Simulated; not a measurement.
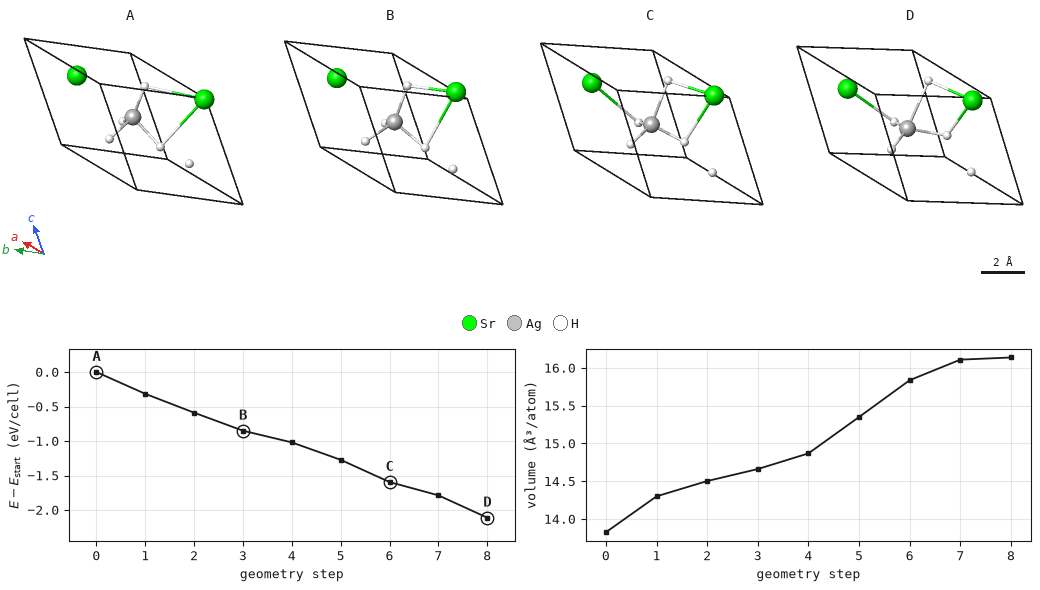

Frames of a relaxation of a crystal of Sr₂AgH₅ (a generated structure, set up in P1) (coarse preliminary run), marked on the history of the run. The picture is a ball-and-stick view of the cell of the calculation, reduced to other axes, seen from a free direction. Lengths and directions refer to the drawn axes.

Method: DFT PBE, scalar-relativistic, plane waves, PAW. Set-up: plane-wave cutoff 420 eV; k-point mesh 6 × 6 × 6; occupations gaussian; smearing width 0.2 eV; no spin polarisation; cell and atoms relaxed; force threshold 0.025 eV/Å; at most 60 steps.

**Describe the path.**

The run was cut off at its time limit before the relaxation converged, so the last structure is only a point on the way. Over 8 geometry steps the energy falls by 2.111 eV per cell of the calculation. Largest force component: 0.66 eV/Å at the start, 0.68 eV/Å at the end. The pressure goes from 2.84 to −1.01 GPa. An H atom moves most relative to the cell: 0.98 Å along [1 −3 2]. By element the largest moves are H 0.98 Å, Sr 0.81 Å, Ag 0.40 Å. Cell: a 5.317 → 5.609 Å (+5.5 %), b 5.334 → 5.718 Å (+7.2 %), c 5.339 → 5.240 Å (−1.9 %), α 61.3° → 70.5°, β 60.8° → 59.1°, γ 62.3° → 64.9°. Volume +16.7 %. Some distances before and after: H–Sr 3.027 → 5.101 Å, H–Sr 2.965 → 4.238 Å, Ag–H 1.690 → 2.459 Å, H–Sr 3.541 → 2.847 Å. Among the angles between lasting bonds that change: H–Ag–H 86.1° → 116.3°, H–Ag–H 106.3° → 126.7°. The space group stays P1 (No. 1). From step 0 to 3: a Sr atom moves most (0.58 Å), volume +6.0 %, energy −0.850 eV per cell of the calculation. From step 3 to 6: an H atom moves most (0.44 Å), volume +8.0 %, energy −0.744 eV per cell of the calculation. From step 6 to 8: an H atom moves most (0.46 Å), volume +1.9 %, energy −0.517 eV per cell of the calculation.

| step | E − E(0), meV/atom | largest force component, eV/Å | pressure, GPa | volume, Å³/atom |
| --- | --- | --- | --- | --- |
| 0 | 0.00 | 0.6579 | 2.84 | 13.825 |
| 1 | -39.45 | 0.3952 | 0.93 | 14.300 |
| 2 | -73.63 | 0.4382 | 0.28 | 14.503 |
| 3 | -106.30 | 0.4390 | 0.55 | 14.662 |
| 4 | -127.51 | 0.4947 | 1.58 | 14.869 |
| 5 | -159.07 | 0.4745 | 1.32 | 15.351 |
| 6 | -199.34 | 0.5322 | -0.14 | 15.838 |
| 7 | -223.44 | 2.0862 | 0.86 | 16.110 |
| 8 | -263.93 | 0.6849 | -1.01 | 16.138 |

Timing: the PBE cell relaxation behind this (8 atoms in its input) was stopped at its time limit after 7.1 min of wall time on one thread of Arm Neoverse V1, with a peak memory of 0.55 GiB. Launch command: `dft run input.yaml --threads 1 --pin off --max-ram 2048MiB --backend cpu --events-out ev --progress --plain --runs-dir out`. The host was shared with other jobs. The program was a development build.
